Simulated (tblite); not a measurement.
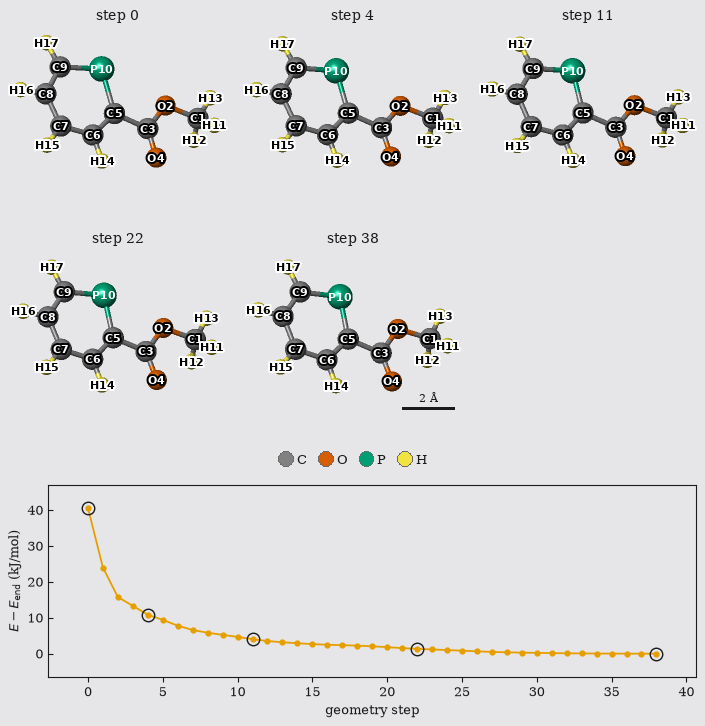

Frames of a relaxation of C7H7O2P, marked on the history of the run. A ball-and-stick model, seen at a tilt.

The calculation used GFN2-xTB geometry optimisation, gas phase (tblite). 

> Describe the path.

H17 moves most after the best rigid fit: 0.30 Å. By element the largest moves are H 0.30 Å, P 0.23 Å, C 0.23 Å, O 0.13 Å. Among the contacts that change: C5–P10 1.854 → 1.746 Å, C9–P10 1.824 → 1.738 Å, C3–C5 1.503 → 1.473 Å, C1–O2 1.442 → 1.416 Å. Among the angles between lasting bonds that change: C3–C5–P10 122.0° → 115.1°, C6–C5–P10 120.9° → 125.9°, O4–C3–C5 123.0° → 126.5°. Over 38 geometry steps the energy falls by 40.6 kJ/mol. The run took 0.23 s on 1 thread of Intel(R) Xeon(R) 6975P-C, on a shared host. From step 0 to 4: P10 moves most (0.08 Å), energy −29.7 kJ/mol. From step 4 to 11: H17 moves most (0.11 Å), energy −6.81 kJ/mol. From step 11 to 22: H13 moves most (0.09 Å), energy −2.69 kJ/mol. From step 22 to 38: H13 moves most (0.10 Å), energy −1.34 kJ/mol.
